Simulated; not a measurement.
## Electronic structure of C2H8Si···H2 in real space

```yaml
atoms:
  - { symbol: Si, position_ang: [-0.0322, 0.1361, 0.1172] }
  - { symbol: C, position_ang: [-0.1241, 0.0851, 1.9913] }
  - { symbol: H, position_ang: [-0.8476, -0.6457, 2.3446] }
  - { symbol: H, position_ang: [0.8341, -0.1412, 2.4485] }
  - { symbol: H, position_ang: [-0.4365, 1.0556, 2.3751] }
  - { symbol: H, position_ang: [1.3818, 0.1170, -0.3205] }
  - { symbol: C, position_ang: [-0.8644, 1.6849, -0.5520] }
  - { symbol: H, position_ang: [-1.9303, 1.6838, -0.3307] }
  - { symbol: H, position_ang: [-0.4376, 2.5871, -0.1178] }
  - { symbol: H, position_ang: [-0.7536, 1.7531, -1.6324] }
  - { symbol: H, position_ang: [-0.6970, -1.0404, -0.4825] }
  - { symbol: H, position_ang: [0.9359, -2.2359, 0.8683] }
  - { symbol: H, position_ang: [0.7966, -1.9952, 1.5156] }
```

Not at a stationary point (largest force 1.3 eV/Å).

The calculation used an electronic-structure code, RKS BHLYP/6-31G*.

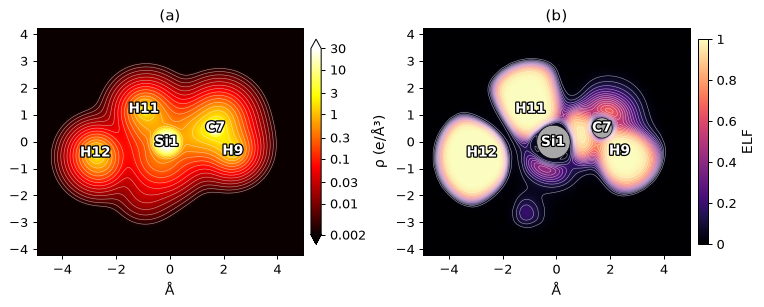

Figure 1. (a) electron density; (b) electron localisation function on the plane of atoms Si1, C7 and H9. Grey discs cover the atomic cores in the ELF map.

**Read the bonding off the picture.**

The plane passes through Si, C and H nuclei.
C–Si (1.88 Å): ρ is about 0.97 e/Å³ halfway; the ELF peaks at about 1 between the atoms, as expected for localised, covalent bonding.
C–H (1.09 Å): ρ at the midpoint is about 1.9 e/Å³; the ELF climbs to about 1 towards the hydrogen, as it does in any bond to H: a covalent bond by its length.
Si–H (1.48 Å): ρ is about 0.78 e/Å³ halfway; the ELF climbs to about 1 towards the hydrogen.

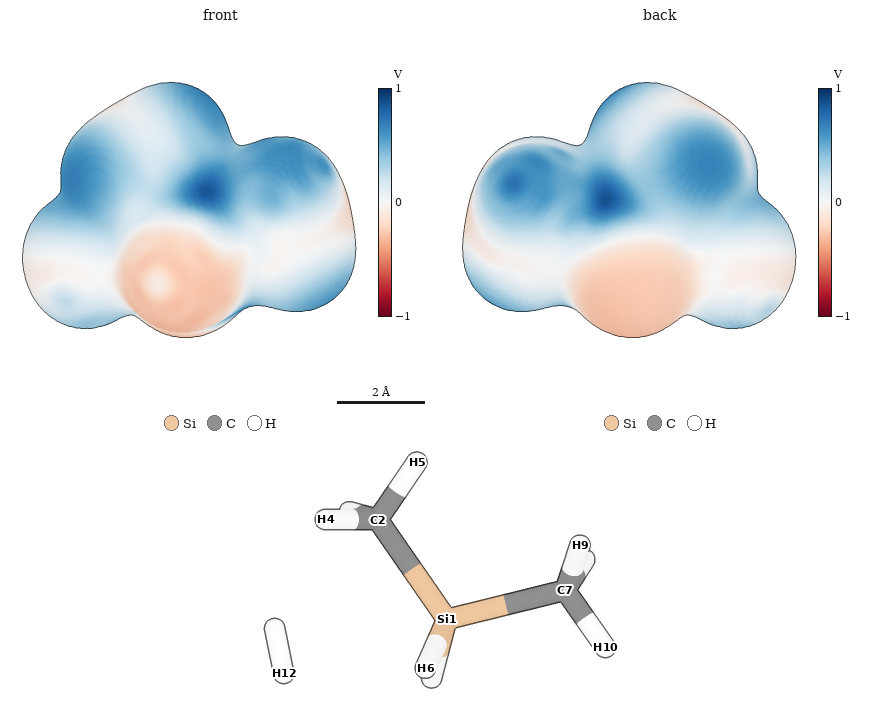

Figure 2. The electrostatic potential painted on the density surface at 0.002 e/bohr³, seen from the front and from behind; the colour scale runs from red (negative) to blue (positive). The bare structure is drawn below in the same view.

**Which sites attract a positive test charge, and which a negative one?**

A positive charge is drawn to the negative regions and a negative charge to the positive ones. The most negative region (about −0.3 V) lies over H6 and H11, the most positive (about +0.8 V) over Si1.

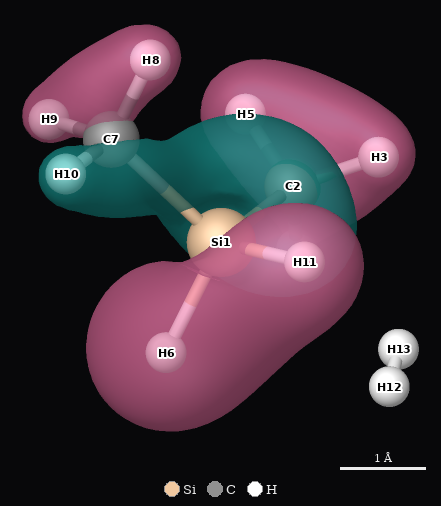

Figure 3. The HOMO−1 at ±0.1 Å⁻³ᐟ² (teal and pink are the two phases), seen at an oblique angle.

**What is the character of this orbital?**

Its weight (Hirshfeld) is mainly on C2 (about 30 %), Si1 (about 30 %), H6 (about 15 %) and H11 (about 5 %). Its energy is −10.11 eV.

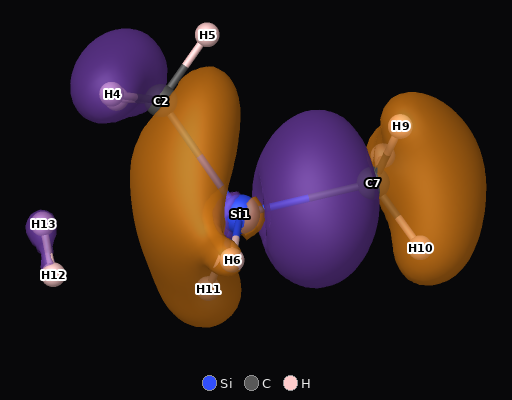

Figure 4. The HOMO at ±0.1 Å⁻³ᐟ² (orange and purple are the two phases), seen across its widest extent.

**Where does this orbital lie, and at what energy?**

Its weight (Hirshfeld) is mainly on C7 (about 40 %), Si1 (about 25 %) and C2 (about 10 %). Its energy is −9.85 eV.

The BHLYP/6-31G* relaxation behind this (13 atoms in its input) took 45 s on one thread of Intel Xeon Platinum 8259CL (Skylake/Cascade Lake), with a peak memory of 0.15 GiB. Command: `dft run input.yaml --threads 1 --pin off --max-ram 2048MiB --backend cpu --events-out ev --progress --plain --runs-dir out`. The host was shared with other jobs. The program was a development build.
